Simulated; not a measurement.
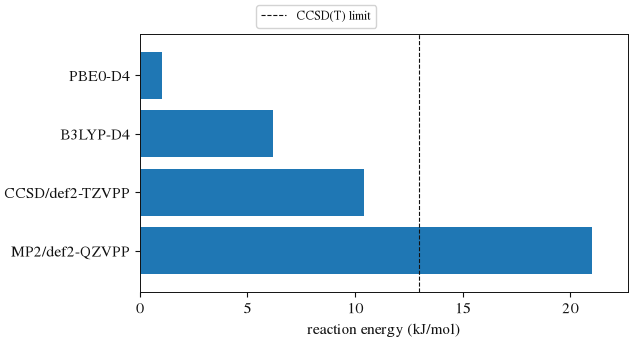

Electronic reaction energy of C₂H₅GaO ([GaH2][CH]1CO1) + CH₅FSi (C[SiH2]F) → GaSiH₄F (F[SiH2][GaH2]) + C₃H₆O (CC1CO1) (SMILES in brackets) at several levels (functionals in def2-TZVPP unless a basis is named), isolated molecules at PBE0-D4 triple-zeta geometries, minima by their frequencies, no zero-point or thermal terms. The line is frozen-core CCSD(T) at the basis limit (MP2 extrapolated from triple and quadruple zeta, plus CCSD(T) less MP2 in a smaller set). The distance of CCSD/def2-TZVPP and MP2/def2-QZVPP to the limit includes basis error.

Which level comes closest to the line (CCSD(T) limit), and which misses most?

Closest CCSD/def2-TZVPP (10.4 kJ/mol), against 13.0 kJ/mol; farthest PBE0-D4 (1.0 kJ/mol).

Give the values.

```
          level  kJ/mol  less CCSD(T) limit
        PBE0-D4     1.0               −11.9
       B3LYP-D4     6.2                −6.8
CCSD/def2-TZVPP    10.4                −2.5
 MP2/def2-QZVPP    21.0                 8.0
  CCSD(T) limit    13.0                 0.0
```

Caveats: no scalar relativity up to krypton; outer-core shells are correlated without core-valence functions, which makes the correlated values less sure.
